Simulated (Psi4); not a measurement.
**CH4ClGa (SMILES [CH3][GaH][Cl]): wB97X-D/cc-pVTZ (density fitting, sweep point 5)**

Wanted: the energy of CH4ClGa. 

The results are computed with Psi4 1.11.

### 1 The system as given

The species is CH4ClGa (7 atoms), typed as a singlet with charge 0. As SMILES, `[CH3][GaH][Cl]`. Geometry: relaxed at PBE0-D4/def2-TZVP.

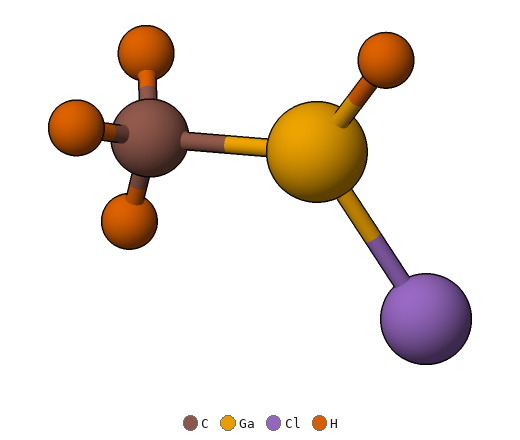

The structure, seen from a chosen angle (carbon brown, gallium amber, chlorine purple, hydrogen orange).

### 2 The energy at wB97X-D/cc-pVTZ (density fitting, sweep point 5)

The input, job.in:

```
memory 1600 MB

molecule geom {
  C     -0.730500     0.588300    -0.200700
  Ga     0.846300    -0.538100     0.035700
  Cl     0.865000    -1.794800     1.792800
  H     -0.435900     1.637200    -0.283800
  H     -1.418300     0.473600     0.636300
  H     -1.245900     0.318700    -1.126000
  H      2.119300    -0.684800    -0.854300
  units angstrom
  symmetry c1
}

set {
  basis cc-pVTZ
  scf_type df
  orbital_optimizer_package ooo
}

result, w = energy("wb97x-d", return_wfn=True)
```

Launch:

```console
$ psi4 -i job.in -o job.out -n 1
```

job.out:

```text
Psi4 1.11 release

   => Loading Basis Set <=

    Name: CC-PVTZ
    Role: ORBITAL
    Keyword: BASIS

   => WB97X-D: Empirical Dispersion <=

    Chai and Head-Gordon Dispersion Correction

        s6 =       1.000000

         ---------------------------------------------------------
                                   SCF
                              RKS Reference
                        1 Threads,   1525 MiB Core
         ---------------------------------------------------------

  ==> Geometry <==

    Molecular point group: c1
    Full point group: C1

    Geometry (in Angstrom), charge = 0, multiplicity = 1:

[... 144 lines left out ...]
                           Total Energy        Delta E     RMS |[F,P]|
[... 2 lines left out ...]
   @DF-RKS iter   1: -2424.31205014363150   -2.42431e+03   1.30748e-02 ADIIS+DIIS
[... 1 line left out ...]
   @DF-RKS iter   3: -2425.72193335242127   -1.40988e+00   1.14164e-03 ADIIS+DIIS
[... 1 line left out ...]
   @DF-RKS iter   5: -2425.74202599003638   -1.09873e-02   6.43722e-05 ADIIS+DIIS
[... 1 line left out ...]
   @DF-RKS iter   7: -2425.74215084871821   -1.14721e-05   1.03104e-05 DIIS
[... 1 line left out ...]
   @DF-RKS iter   9: -2425.74215370422962   -1.85038e-07   1.23568e-06 DIIS
[... 1 line left out ...]
  Energy and wave function converged.
[... 25 lines left out ...]
    Final Occupation by Irrep:
              A
    DOCC [    29 ]
    NA   [    29 ]
    NB   [    29 ]

  @DF-RKS Final Energy: -2425.74396388942296

   => Energetics <=

    Nuclear Repulsion Energy =            245.6439986095391532
    One-Electron Energy =               -3863.1087516231059453
    Two-Electron Energy =                1273.1697485843301365
    DFT Exchange-Correlation Energy =     -81.4471493130712076
    Empirical Dispersion Energy =          -0.0018101471149830
    VV10 Nonlocal Energy =                  0.0000000000000000
    Total Energy =                      -2425.7439638894229574

Computation Completed

Properties will be evaluated at   0.000000,   0.000000,   0.000000 [a0]

Properties computed using the SCF density matrix

 Multipole Moments:

 ------------------------------------------------------------------------------------
     Multipole            Electronic (a.u.)      Nuclear  (a.u.)        Total (a.u.)
 ------------------------------------------------------------------------------------

 L = 1.  Multiply by 2.5417464519 to convert [e a0] to [Debye]
 Dipole X            :          4.5463377           -4.8112214           -0.2648837
 Dipole Y            :         -3.3082769            3.9841687            0.6758918
 Dipole Z            :          0.7834692           -1.5108843           -0.7274150
 Magnitude           :                                                    1.0276798

 ------------------------------------------------------------------------------------

	total time  =         17 seconds =       0.28 minutes

    Psi4 run time: 0:00:17.45
```

Run time: 19 s. Hardware: 1 thread of Intel Xeon Platinum 8375C at 2.90GHz (Ice Lake), shared host; peak memory 1.5 GiB.

### 3 Results

Level: wB97X-D/cc-pVTZ (density fitting, sweep point 5).

| quantity | value |
| --- | --- |
| total energy | -2425.74396 Eh |
| dipole moment | 2.61 D |
| HOMO energy | -9.98 eV |
| LUMO energy | 0.28 eV |
| HOMO–LUMO gap | 10.26 eV |
| dispersion energy | -4.75 kJ/mol |
